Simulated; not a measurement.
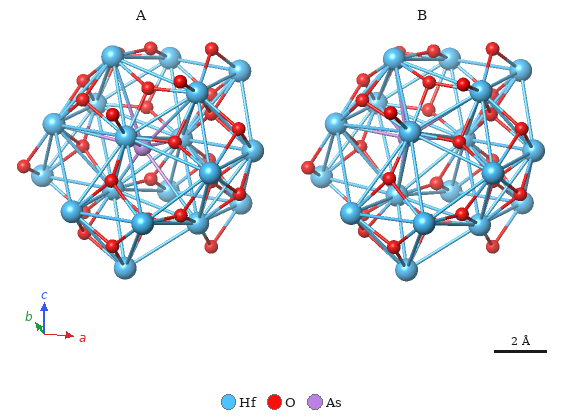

Two geometries of a defect cell of composition Hf32O62As (cell charge +1), drawn at one scale. One is the start of a relaxation, the other its converged end. Style: ball-and-stick. Shown: the atoms within 5.0 Å of the atom that moves most (axes of the cell of the calculation (origin shifted)), slightly off an axis.

Level of theory: DFT, PBEsol, PAW, plane waves. (plane-wave cutoff 420 eV; k-point mesh 1 × 1 × 1; mesh shifted by (0.25, 0.25, 0.25); collinear spin; atoms relaxed in a fixed cell; force threshold 0.03 eV/Å; at most 80 steps)

> Which of the two is the end point?

Structure B is the relaxed one. The energy falls by 8.313 eV per cell of the calculation in 8 geometry steps. The largest force component goes from 9.6 to 0.028 eV/Å. The largest move is that of the As atom, 0.75 Å roughly along [−2 1 1]. Largest moves by element: As 0.75 Å, Hf 0.47 Å, O 0.37 Å. The cell doesn't change. Some distances before and after: As–Hf 3.533 → 2.773 Å, As–Hf 3.700 → 4.452 Å, Hf–Hf 3.485 → 4.232 Å, As–Hf 3.716 → 3.138 Å. Bond angles that change, for instance: Hf–As–Hf 145.2° → 119.1°, Hf–As–Hf 71.2° → 94.1°, Hf–As–Hf 70.4° → 90.6°. The program noted that the starting moments weren't kept. The run took 15 s on 1 × NVIDIA GB200 with 8 threads of Arm Neoverse-V2, peak memory 2.3 GiB.

Limits of the set-up: the cell is charged, on a uniform background, and energies carry no finite-size correction.
